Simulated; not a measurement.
# Band gap in an electric field: 1T-ZrO₂ under honeycomb GeC, AA'

Runs of 1T-ZrO₂ under honeycomb GeC, AA', by LDA; each point is a run of its own.

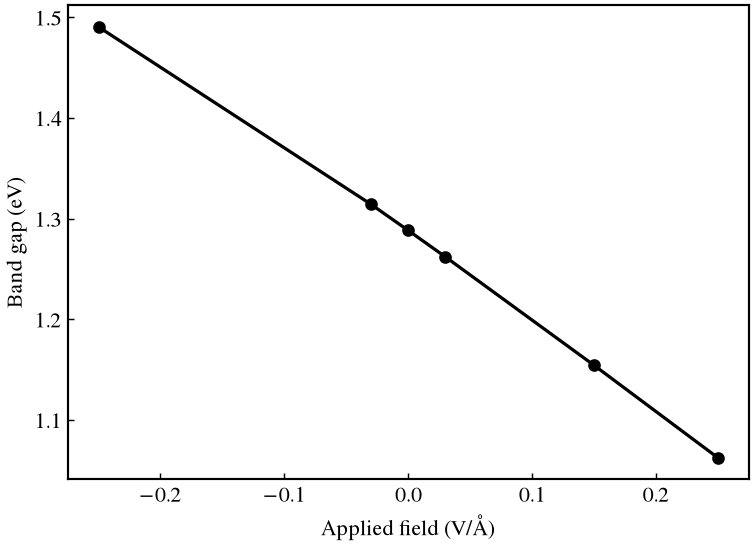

Without a field the gap is 1.29 eV; at 0.25 V/Å it is 1.06 eV.

| Applied field (V/Å) | Band gap (eV) |
| --- | --- |
| −0.25 | 1.49 |
| −0.03 | 1.31 |
| 0 | 1.29 |
| 0.03 | 1.26 |
| 0.15 | 1.15 |
| 0.25 | 1.06 |

Unless a measurement is named, the values are calculated.

Wall times in the study that this comes from, which may hold more runs than are used here (LDA, ZrGeCO2, 5 atoms, k-mesh 18×18×1, cutoff 420 eV), all on 4 threads of Arm Neoverse V1, shared host:

| run | runs | wall time |
| --- | --- | --- |
| SCF, bands and DOS | 2 | 21 to 24 s each |
| SCF and bands | 4 | 11 to 12 s each |
